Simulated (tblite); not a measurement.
**Run report: GaNH3O, geometry relaxation (part 1 of 3)**

- system: GaNH3O, multiplicity 2
- method: GFN1-xTB, U-SCC (tblite 0.8.0)

The geometry comes from this level: PBE0-D4/def2-TZVP.

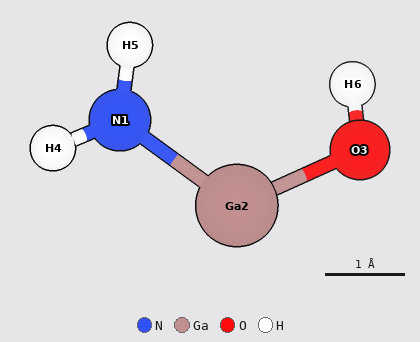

**Figure 1.** The input geometry (ball-and-stick view, seen at a tilt; atoms are numbered from 1 in the order of the input). Sticks mark near contacts.

The input (calc.py)
```python
import json
import numpy as np
from tblite.interface import Calculator
from tblite.interface import symbols_to_numbers
from scipy.optimize import minimize

symbols = list(map(str, np.loadtxt("molecule.xyz", skiprows=2, usecols=0, dtype=str, ndmin=1)))
numbers = np.array(symbols_to_numbers(symbols))
positions = np.loadtxt("molecule.xyz", skiprows=2, usecols=(1, 2, 3), ndmin=2) / 0.5291772

tb = Calculator("GFN1-xTB", numbers, positions, charge=0, uhf=1)
tb.set("verbosity", 0)
tb.set("accuracy", 0.01)
tb.add("spin-polarization", 1.0)
last, frames, energies, grads = [None], [], [], []

def fun(x):
    tb.update(x.reshape(-1, 3))
    last[0] = tb.singlepoint(last[0])
    return float(last[0].get('energy')), last[0].get('gradient').ravel()

def show(x):
    e, g = fun(x)
    frames.append(x.reshape(-1, 3).tolist())
    energies.append(e)
    grads.append(g.reshape(-1, 3).tolist())
    print(f"{len(energies) - 1:4d} {e:16.9f} {np.abs(g).max():12.3e} {np.linalg.norm(g):12.3e}")

print("step      energy/Eh       max grad     grad norm")
show(positions.ravel())
opt = minimize(fun, positions.ravel(), jac=True, method="BFGS", callback=show, options={"gtol": 3e-05, "maxiter": 500})
print("converged:", opt.success, "-", opt.message)
fun(opt.x)
sp = last[0]
final = opt.x.reshape(-1, 3)
print("final geometry (angstrom)")
for s, p in zip(symbols, final * 0.529177210903):
    print(f"{s:<2} {p[0]:12.6f} {p[1]:12.6f} {p[2]:12.6f}")
print(f"E(total): {sp.get('energy') * 2625.4996:.8f} kJ/mol")
eps = np.atleast_2d(sp.get("orbital-energies")) * 27.211386
occ = np.atleast_2d(sp.get("orbital-occupations"))
filled = occ.sum(axis=0) if eps.shape[0] == 1 else occ[0]
homo = np.nonzero(filled > 0.5)[0].max()
print(f"HOMO {eps[0, homo]:.4f} eV")
if homo + 1 < eps.shape[1]:
    print(f"LUMO {eps[0, homo + 1]:.4f} eV, gap {eps[0, homo + 1] - eps[0, homo]:.4f} eV")
mu = sp.get("dipole") * 2.541746
print(f"|mu|: {np.linalg.norm(mu):.4f} D, components " + " ".join(f"{c:.4f}" for c in mu))
q = sp.get("charges")
print("Charges:", " ".join(f"{s}{i + 1}={c:+.4f}" for i, (s, c) in enumerate(zip(symbols, q))))
out = {k: np.asarray(sp.get(k)).tolist() for k in ("energy", "gradient", "charges", "dipole", "orbital-energies", "orbital-occupations")}
out.update(symbols=symbols, positions=(positions * 0.529177210903).tolist(), final=final.tolist(), frames=frames, step_energies=energies, grads=grads, success=bool(opt.success))
json.dump(out, open("results.json", "w"))
```

File molecule.xyz
```
6
start geometry
N      0.818300     0.748100    -0.272500
Ga     0.079400    -0.917100    -0.625000
O     -1.211000    -1.506700     0.487100
H      1.452600     1.129700    -0.959600
H      0.176800     1.471700     0.028300
H     -1.274100    -0.989600     1.295500
```

Run on 1 thread of Intel Xeon @ 2.70GHz, 189 GiB of memory available, shared host.

Launched with:
```bash
python calc.py
```

What the program printed
```
step      energy/Eh       max grad     grad norm
   0    -10.811514739    3.662e-02    6.728e-02
   1    -10.815291900    2.891e-02    4.899e-02
   2    -10.820785619    1.411e-02    2.948e-02
   3    -10.823160607    6.136e-03    1.468e-02
   4    -10.823492023    5.800e-03    1.232e-02
   5    -10.823738817    4.743e-03    1.144e-02
   6    -10.824104835    5.425e-03    1.043e-02
   7    -10.824415154    4.901e-03    9.701e-03
   8    -10.824593113    4.249e-03    9.485e-03
   9    -10.824767789    5.177e-03    1.041e-02
  10    -10.825059404    5.789e-03    1.186e-02
  11    -10.825537640    5.649e-03    1.149e-02
  12    -10.826039167    6.005e-03    1.155e-02
  13    -10.826202445    3.834e-03    6.705e-03
  14    -10.826274189    2.654e-03    4.902e-03
  15    -10.826309812    1.670e-03    4.193e-03
  16    -10.826350780    2.038e-03    4.624e-03
  17    -10.826407972    2.471e-03    5.763e-03
  18    -10.826466216    3.318e-03    6.466e-03
  19    -10.826533903    3.205e-03    6.622e-03
  20    -10.826621082    3.074e-03    6.687e-03
  21    -10.826725450    2.601e-03    6.030e-03
  22    -10.826801089    2.580e-03    4.697e-03
  23    -10.826836096    2.207e-03    5.002e-03
  24    -10.826859398    4.750e-03    8.794e-03
  25    -10.826901114    3.798e-03    7.680e-03
  26    -10.826976234    3.811e-03    7.753e-03
  27    -10.827105618    6.454e-03    1.044e-02
  28    -10.827316131    1.041e-02    1.488e-02
  29    -10.827599395    1.202e-02    1.827e-02
  30    -10.827814977    1.342e-02    2.053e-02
  31    -10.828057052    5.874e-03    8.845e-03
  32    -10.828222304    1.189e-02    1.794e-02
  33    -10.828321316    5.231e-03    8.561e-03
  34    -10.828421400    3.021e-03    5.723e-03
  35    -10.828589499    2.913e-03    7.326e-03
  36    -10.828815634    6.922e-03    1.345e-02
  37    -10.829064365    7.393e-03    1.272e-02
  38    -10.829357253    6.412e-03    1.269e-02
  39    -10.829627292    3.962e-03    9.386e-03
  40    -10.829732156    2.764e-03    5.825e-03
  41    -10.829796428    3.004e-03    5.380e-03
  42    -10.829847133    1.573e-03    3.696e-03
  43    -10.829874529    1.787e-03    4.008e-03
  44    -10.829917464    1.527e-03    3.269e-03
  45    -10.829967954    1.284e-03    2.457e-03
  46    -10.830002182    2.602e-03    4.245e-03
  47    -10.830013313    1.098e-03    2.327e-03
  48    -10.830028848    1.411e-03    2.747e-03
  49    -10.830043117    2.122e-03    4.044e-03
  50    -10.830065740    2.414e-03    4.785e-03
  51    -10.830088799    1.561e-03    3.413e-03
  52    -10.830094160    8.940e-04    1.875e-03
  53    -10.830096772    2.315e-04    5.407e-04
  54    -10.830097193    1.812e-04    3.637e-04
  55    -10.830097377    1.729e-04    4.075e-04
  56    -10.830097720    2.253e-04    4.789e-04
  57    -10.830098367    2.889e-04    5.895e-04
  58    -10.830099584    3.745e-04    7.615e-04
  59    -10.830101839    4.966e-04    1.029e-03
  60    -10.830105884    6.767e-04    1.440e-03
  61    -10.830112665    9.877e-04    2.047e-03
  62    -10.830122341    1.374e-03    2.871e-03
  63    -10.830131536    1.450e-03    3.050e-03
  64    -10.830145104    1.155e-03    2.405e-03
  65    -10.830154122    4.845e-04    1.062e-03
  66    -10.830155341    1.418e-04    3.600e-04
  67    -10.830155475    1.292e-04    2.439e-04
  68    -10.830155521    2.834e-05    6.316e-05
converged: True - Optimization terminated successfully.
final geometry (angstrom)
N      1.043125     0.831389    -0.276508
Ga     0.178670    -0.986731    -0.636672
O     -1.056013    -1.013467     0.768256
H      1.382948     1.228148    -1.148702
H      0.198065     1.352920    -0.047448
H     -1.704795    -1.476159     1.294875
E(total): -28434.56898838 kJ/mol
HOMO -9.7289 eV
LUMO -3.9746 eV, gap 5.7543 eV
|mu|: 2.9519 D, components -0.7017 -0.4330 -2.8344
Charges: N1=-0.4610 Ga2=+0.3862 O3=-0.6376 H4=+0.1832 H5=+0.2069 H6=+0.3223
```

Trajectory as extended XYZ (Å, eV, eV/Å), 69 frames, from step=0 to step=68
```
6
Properties=species:S:1:pos:R:3:forces:R:3 step=0 energy=-294.19630
N     0.8183    0.7481   -0.2725    0.7968   1.5166   0.9824
Ga    0.0794   -0.9171   -0.6250    0.2773  -1.6116  -1.8829
O    -1.2110   -1.5067    0.4871   -0.6691   0.1375   1.1001
H     1.4526    1.1297   -0.9596   -0.1295   0.0966  -0.0369
H     0.1768    1.4717    0.0283   -0.0619   0.0414  -0.2389
H    -1.2741   -0.9896    1.2955   -0.2137  -0.1805   0.0762
6
Properties=species:S:1:pos:R:3:forces:R:3 step=1 energy=-294.29908
N     0.8265    0.7637   -0.2624    0.7661   0.6258   0.8887
Ga    0.0823   -0.9337   -0.6444    0.2095  -1.1619  -1.4867
O    -1.2179   -1.5053    0.4984   -0.4192  -0.0953   0.4318
H     1.4513    1.1307   -0.9600   -0.0316   0.2211  -0.1575
H     0.1762    1.4721    0.0258   -0.2979   0.3001  -0.1796
H    -1.2763   -0.9915    1.2963   -0.2268   0.1101   0.5033
6
Properties=species:S:1:pos:R:3:forces:R:3 step=2 energy=-294.44858
N     0.8505    0.7884   -0.2342    0.5589  -0.2206   0.6577
Ga    0.0892   -0.9725   -0.6930    0.0180  -0.4612  -0.7256
O    -1.2324   -1.5069    0.5158   -0.0346  -0.0971  -0.0995
H     1.4497    1.1368   -0.9642   -0.0335   0.2977  -0.1568
H     0.1683    1.4800    0.0199   -0.3310   0.2884  -0.2358
H    -1.2833   -0.9897    1.3095   -0.1778   0.1929   0.5600
6
Properties=species:S:1:pos:R:3:forces:R:3 step=3 energy=-294.51320
N     0.8769    0.8041   -0.2029    0.2467  -0.2499   0.2960
Ga    0.0943   -1.0084   -0.7400   -0.1383  -0.0424  -0.1418
O    -1.2435   -1.5087    0.5281    0.1936   0.1002  -0.1447
H     1.4476    1.1460   -0.9693   -0.1494   0.2165   0.0620
H     0.1579    1.4894    0.0113   -0.0410  -0.0508  -0.3155
H    -1.2911   -0.9862    1.3267   -0.1115   0.0265   0.2440
6
Properties=species:S:1:pos:R:3:forces:R:3 step=4 energy=-294.52222
N     0.8871    0.8071   -0.1907    0.1216  -0.1769   0.1346
Ga    0.0941   -1.0196   -0.7554   -0.1603   0.0690   0.0112
O    -1.2446   -1.5076    0.5308    0.2299   0.1840  -0.0806
H     1.4450    1.1509   -0.9697   -0.1580   0.1599   0.1397
H     0.1551    1.4907    0.0049    0.0552  -0.1755  -0.2983
H    -1.2947   -0.9855    1.3338   -0.0884  -0.0605   0.0933
6
Properties=species:S:1:pos:R:3:forces:R:3 step=5 energy=-294.52894
N     0.8948    0.8066   -0.1817    0.0366  -0.1152   0.0253
Ga    0.0917   -1.0251   -0.7641   -0.1437   0.1332   0.0720
O    -1.2420   -1.5041    0.5315    0.2220   0.2210  -0.0195
H     1.4411    1.1560   -0.9677   -0.1148   0.1080   0.1576
H     0.1544    1.4888   -0.0031    0.0748  -0.2377  -0.2439
H    -1.2980   -0.9861    1.3389   -0.0749  -0.1093   0.0086
6
Properties=species:S:1:pos:R:3:forces:R:3 step=6 energy=-294.53890
N     0.9044    0.8020   -0.1708   -0.0553  -0.0264  -0.1015
Ga    0.0855   -1.0278   -0.7718   -0.0793   0.1936   0.0796
O    -1.2336   -1.4955    0.5308    0.1668   0.2275   0.0651
H     1.4342    1.1644   -0.9622   -0.0001   0.0273   0.1333
H     0.1550    1.4817   -0.0178    0.0303  -0.2789  -0.1243
H    -1.3034   -0.9888    1.3456   -0.0625  -0.1430  -0.0522
6
Properties=species:S:1:pos:R:3:forces:R:3 step=7 energy=-294.54734
N     0.9104    0.7939   -0.1646   -0.0798   0.0342  -0.1592
Ga    0.0776   -1.0232   -0.7729    0.0175   0.2067  -0.0076
O    -1.2213   -1.4840    0.5287    0.0751   0.1797   0.1274
H     1.4277    1.1725   -0.9546    0.1419  -0.0393   0.0598
H     0.1565    1.4701   -0.0333   -0.0918  -0.2520   0.0074
H    -1.3089   -0.9933    1.3505   -0.0629  -0.1293  -0.0279
6
Properties=species:S:1:pos:R:3:forces:R:3 step=8 energy=-294.55218
N     0.9111    0.7874   -0.1653   -0.0358   0.0400  -0.1298
Ga    0.0729   -1.0148   -0.7699    0.0786   0.1720  -0.1123
O    -1.2122   -1.4752    0.5275    0.0152   0.1053   0.1075
H     1.4262    1.1762   -0.9494    0.2185  -0.0557  -0.0068
H     0.1565    1.4599   -0.0414   -0.1996  -0.1861   0.0695
H    -1.3123   -0.9974    1.3523   -0.0769  -0.0755   0.0717
6
Properties=species:S:1:pos:R:3:forces:R:3 step=9 energy=-294.55694
N     0.9111    0.7817   -0.1678    0.0132   0.0456  -0.0827
Ga    0.0697   -1.0044   -0.7684    0.1092   0.1165  -0.1957
O    -1.2037   -1.4660    0.5275   -0.0177   0.0321   0.0479
H     1.4280    1.1787   -0.9449    0.2551  -0.0538  -0.0524
H     0.1534    1.4481   -0.0476   -0.2662  -0.1249   0.0976
H    -1.3165   -1.0021    1.3552   -0.0935  -0.0156   0.1853
6
Properties=species:S:1:pos:R:3:forces:R:3 step=10 energy=-294.56487
N     0.9130    0.7748   -0.1710    0.0559   0.0737  -0.0320
Ga    0.0662   -0.9887   -0.7718    0.1187   0.0317  -0.2643
O    -1.1908   -1.4506    0.5290   -0.0412  -0.0227  -0.0063
H     1.4338    1.1826   -0.9383    0.2713  -0.0437  -0.0844
H     0.1448    1.4279   -0.0572   -0.2977  -0.0653   0.1134
H    -1.3250   -1.0097    1.3632   -0.1070   0.0263   0.2736
6
Properties=species:S:1:pos:R:3:forces:R:3 step=11 energy=-294.57789
N     0.9191    0.7659   -0.1740    0.0617   0.1494   0.0105
Ga    0.0616   -0.9653   -0.7846    0.0925  -0.0905  -0.2905
O    -1.1700   -1.4239    0.5333   -0.0619  -0.0132   0.0149
H     1.4460    1.1898   -0.9278    0.2542  -0.0255  -0.0912
H     0.1268    1.3924   -0.0739   -0.2489  -0.0244   0.1138
H    -1.3415   -1.0229    1.3808   -0.0976   0.0041   0.2425
6
Properties=species:S:1:pos:R:3:forces:R:3 step=12 energy=-294.59153
N     0.9341    0.7560   -0.1755   -0.0855   0.3088   0.0161
Ga    0.0549   -0.9295   -0.8187   -0.0178  -0.2559  -0.1676
O    -1.1346   -1.3742    0.5452   -0.1068   0.1289   0.2425
H     1.4713    1.2035   -0.9100    0.1396   0.0052  -0.0380
H     0.0901    1.3280   -0.1037    0.0554  -0.0467   0.0769
H    -1.3739   -1.0477    1.4164    0.0151  -0.1403  -0.1298
6
Properties=species:S:1:pos:R:3:forces:R:3 step=13 energy=-294.59598
N     0.9331    0.7632   -0.1750   -0.0390   0.1697  -0.0211
Ga    0.0580   -0.9369   -0.8233   -0.0611  -0.1972  -0.0358
O    -1.1411   -1.3776    0.5492    0.0321   0.0465  -0.1058
H     1.4743    1.2014   -0.9135    0.0782   0.0259  -0.0014
H     0.0898    1.3330   -0.0980    0.0405  -0.0064   0.0383
H    -1.3721   -1.0470    1.4144   -0.0508  -0.0385   0.1259
6
Properties=species:S:1:pos:R:3:forces:R:3 step=14 energy=-294.59793
N     0.9351    0.7680   -0.1733   -0.0220   0.0514  -0.0638
Ga    0.0576   -0.9411   -0.8310   -0.0634  -0.1365   0.0551
O    -1.1402   -1.3733    0.5512    0.0435   0.0694  -0.0951
H     1.4782    1.2030   -0.9131    0.0440   0.0409   0.0171
H     0.0869    1.3291   -0.0992    0.0288   0.0345   0.0244
H    -1.3756   -1.0496    1.4193   -0.0309  -0.0597   0.0623
6
Properties=species:S:1:pos:R:3:forces:R:3 step=15 energy=-294.59890
N     0.9353    0.7713   -0.1731   -0.0009  -0.0352  -0.0773
Ga    0.0568   -0.9466   -0.8328   -0.0397  -0.0840   0.0772
O    -1.1406   -1.3722    0.5506    0.0251   0.0859  -0.0374
H     1.4795    1.2039   -0.9134    0.0346   0.0512   0.0156
H     0.0873    1.3303   -0.0983   -0.0027   0.0634   0.0169
H    -1.3763   -1.0507    1.4209   -0.0164  -0.0814   0.0050
6
Properties=species:S:1:pos:R:3:forces:R:3 step=16 energy=-294.60001
N     0.9356    0.7737   -0.1745   -0.0064  -0.0937  -0.0762
Ga    0.0550   -0.9522   -0.8340   -0.0032  -0.0331   0.0754
O    -1.1395   -1.3680    0.5498   -0.0083   0.0992   0.0421
H     1.4824    1.2060   -0.9130    0.0187   0.0594   0.0114
H     0.0866    1.3306   -0.0979    0.0014   0.0729   0.0029
H    -1.3782   -1.0541    1.4234   -0.0022  -0.1048  -0.0557
6
Properties=species:S:1:pos:R:3:forces:R:3 step=17 energy=-294.60157
N     0.9355    0.7751   -0.1785   -0.0205  -0.1249  -0.0680
Ga    0.0521   -0.9595   -0.8340    0.0537   0.0240   0.0419
O    -1.1370   -1.3595    0.5487   -0.0557   0.0979   0.1271
H     1.4875    1.2103   -0.9117   -0.0146   0.0572   0.0138
H     0.0854    1.3308   -0.0977    0.0332   0.0663  -0.0199
H    -1.3816   -1.0612    1.4270    0.0040  -0.1206  -0.0949
6
Properties=species:S:1:pos:R:3:forces:R:3 step=18 energy=-294.60315
N     0.9351    0.7741   -0.1842   -0.0373  -0.1008  -0.0566
Ga    0.0492   -0.9651   -0.8333    0.1037   0.0584  -0.0084
O    -1.1334   -1.3475    0.5485   -0.0936   0.0801   0.1706
H     1.4934    1.2160   -0.9094   -0.0534   0.0393   0.0225
H     0.0839    1.3296   -0.0988    0.0833   0.0426  -0.0400
H    -1.3862   -1.0710    1.4311   -0.0027  -0.1195  -0.0881
6
Properties=species:S:1:pos:R:3:forces:R:3 step=19 energy=-294.60500
N     0.9345    0.7706   -0.1916   -0.0447  -0.0340  -0.0424
Ga    0.0468   -0.9690   -0.8332    0.1343   0.0682  -0.0567
O    -1.1288   -1.3316    0.5498   -0.1119   0.0537   0.1648
H     1.4996    1.2235   -0.9056   -0.0890   0.0067   0.0303
H     0.0825    1.3267   -0.1019    0.1308   0.0120  -0.0519
H    -1.3926   -1.0841    1.4364   -0.0195  -0.1066  -0.0441
6
Properties=species:S:1:pos:R:3:forces:R:3 step=20 energy=-294.60737
N     0.9342    0.7650   -0.2011   -0.0345   0.0579  -0.0229
Ga    0.0453   -0.9717   -0.8354    0.1342   0.0563  -0.0801
O    -1.1229   -1.3088    0.5535   -0.1109   0.0356   0.1364
H     1.5067    1.2340   -0.8997   -0.1135  -0.0380   0.0266
H     0.0813    1.3209   -0.1083    0.1581  -0.0151  -0.0510
H    -1.4026   -1.1031    1.4447   -0.0334  -0.0967  -0.0089
6
Properties=species:S:1:pos:R:3:forces:R:3 step=21 energy=-294.61021
N     0.9340    0.7585   -0.2130    0.0040   0.1338   0.0092
Ga    0.0456   -0.9764   -0.8397    0.0969   0.0391  -0.0569
O    -1.1179   -1.2795    0.5600   -0.0840   0.0317   0.0898
H     1.5135    1.2472   -0.8920   -0.1084  -0.0843  -0.0062
H     0.0825    1.3151   -0.1171    0.1298  -0.0263  -0.0337
H    -1.4158   -1.1289    1.4556   -0.0383  -0.0939  -0.0022
6
Properties=species:S:1:pos:R:3:forces:R:3 step=22 energy=-294.61227
N     0.9343    0.7551   -0.2226    0.0393   0.1327   0.0548
Ga    0.0481   -0.9825   -0.8441    0.0384   0.0357   0.0120
O    -1.1167   -1.2553    0.5669   -0.0266   0.0348   0.0032
H     1.5170    1.2574   -0.8865   -0.0603  -0.0959  -0.0707
H     0.0864    1.3134   -0.1240    0.0533  -0.0160  -0.0091
H    -1.4269   -1.1520    1.4642   -0.0440  -0.0913   0.0098
6
Properties=species:S:1:pos:R:3:forces:R:3 step=23 energy=-294.61322
N     0.9356    0.7548   -0.2271    0.0542   0.0964   0.0811
Ga    0.0499   -0.9854   -0.8479    0.0005   0.0394   0.0709
O    -1.1158   -1.2397    0.5713   -0.0173   0.0463   0.0335
H     1.5192    1.2626   -0.8842   -0.0284  -0.0870  -0.1135
H     0.0880    1.3110   -0.1288    0.0056   0.0037   0.0047
H    -1.4348   -1.1672    1.4704   -0.0147  -0.0989  -0.0766
6
Properties=species:S:1:pos:R:3:forces:R:3 step=24 energy=-294.61385
N     0.9361    0.7573   -0.2284    0.0675  -0.0034   0.1267
Ga    0.0544   -0.9892   -0.8473   -0.0461   0.0513   0.1398
O    -1.1210   -1.2347    0.5746    0.1097   0.0400  -0.2442
H     1.5160    1.2622   -0.8867    0.0551  -0.0423  -0.1882
H     0.0940    1.3170   -0.1288   -0.0947   0.0377   0.0257
H    -1.4374   -1.1765    1.4704   -0.0915  -0.0832   0.1402
6
Properties=species:S:1:pos:R:3:forces:R:3 step=25 energy=-294.61499
N     0.9374    0.7579   -0.2300    0.0815  -0.0189   0.1263
Ga    0.0553   -0.9899   -0.8484   -0.0561   0.0544   0.1596
O    -1.1201   -1.2252    0.5766    0.0823   0.0489  -0.1450
H     1.5174    1.2642   -0.8869    0.0574  -0.0425  -0.1953
H     0.0944    1.3154   -0.1314   -0.1124   0.0503   0.0310
H    -1.4424   -1.1863    1.4740   -0.0528  -0.0923   0.0234
6
Properties=species:S:1:pos:R:3:forces:R:3 step=26 energy=-294.61703
N     0.9397    0.7594   -0.2311    0.0976  -0.0334   0.1185
Ga    0.0571   -0.9899   -0.8482   -0.0652   0.0574   0.1779
O    -1.1196   -1.2124    0.5790    0.0422   0.0526  -0.0093
H     1.5186    1.2654   -0.8894    0.0550  -0.0439  -0.1960
H     0.0954    1.3144   -0.1343   -0.1275   0.0635   0.0363
H    -1.4493   -1.2007    1.4778   -0.0021  -0.0963  -0.1273
6
Properties=species:S:1:pos:R:3:forces:R:3 step=27 energy=-294.62055
N     0.9437    0.7631   -0.2302    0.1118  -0.0472   0.0934
Ga    0.0602   -0.9878   -0.8455   -0.0678   0.0576   0.1882
O    -1.1196   -1.1974    0.5813   -0.0239   0.0435   0.1905
H     1.5191    1.2638   -0.8963    0.0408  -0.0443  -0.1797
H     0.0967    1.3142   -0.1370   -0.1297   0.0779   0.0395
H    -1.4582   -1.2199    1.4815    0.0688  -0.0875  -0.3319
6
Properties=species:S:1:pos:R:3:forces:R:3 step=28 energy=-294.62628
N     0.9504    0.7711   -0.2231    0.1259  -0.0484   0.0169
Ga    0.0649   -0.9798   -0.8374   -0.0509   0.0484   0.1723
O    -1.1210   -1.1857    0.5814   -0.1087   0.0197   0.4203
H     1.5168    1.2550   -0.9118   -0.0065  -0.0477  -0.1105
H     0.0979    1.3159   -0.1377   -0.0990   0.0914   0.0362
H    -1.4671   -1.2403    1.4825    0.1392  -0.0634  -0.5352
6
Properties=species:S:1:pos:R:3:forces:R:3 step=29 energy=-294.63399
N     0.9611    0.7865   -0.2069    0.1686  -0.0146  -0.1741
Ga    0.0739   -0.9643   -0.8180   -0.0044   0.0246   0.1087
O    -1.1271   -1.1808    0.5774   -0.1729  -0.0045   0.5835
H     1.5078    1.2330   -0.9428   -0.1067  -0.0673   0.0723
H     0.1019    1.3252   -0.1337   -0.0415   0.0987   0.0275
H    -1.4755   -1.2635    1.4778    0.1569  -0.0370  -0.6180
```

Time and hardware: the tblite run behind this (6 atoms in its input) took 1.5 s of wall time on one thread of Intel Xeon at 2.7 GHz. The machine was shared with other jobs, which can slow a run.
